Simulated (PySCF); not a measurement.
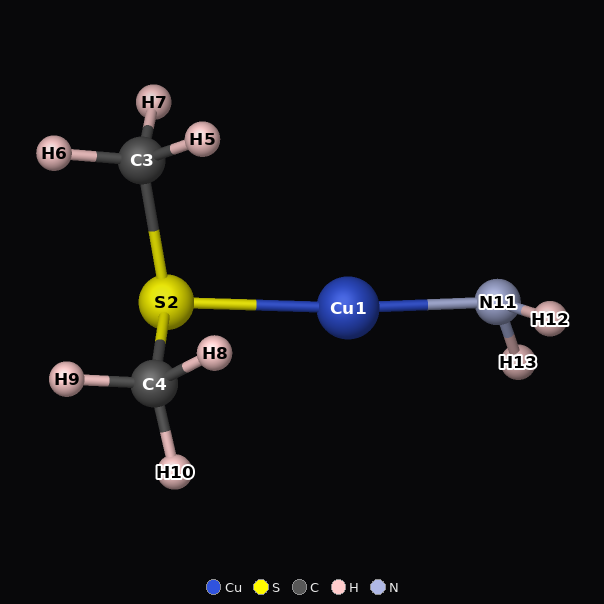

The species is neutral and a spin singlet. The geometry was computed by an optimisation with PBE0-D3(BJ)/def2-SVP. No frequency run is at hand to confirm it as a minimum. Properties computed with delta-SCF UKS SCAN, pcX-2 on the ionised atom (unc-x2c-TZVPall on a metal), pcseg-1 elsewhere, spin-free X2C (PySCF 2.14.0).

Give the core-electron binding energies (to vacuum; p and d levels without spin–orbit splitting) of Cu1 2p, S2 1s, S2 2p, C3 1s, N11 1s.

| atom | level | binding energy (eV) |
| --- | --- | --- |
| Cu1 | 2p | 944.2 |
| S2 | 1s | 2478.2 |
| S2 | 2p | 170.8 |
| C3 | 1s | 291.6 |
| N11 | 1s | 402.3 |

The PySCF run behind this (13 atoms in its input) took 41 s of wall time on one thread of Arm Neoverse V2, with a peak memory of 0.62 GiB. The host was shared with other jobs, which can slow a run.
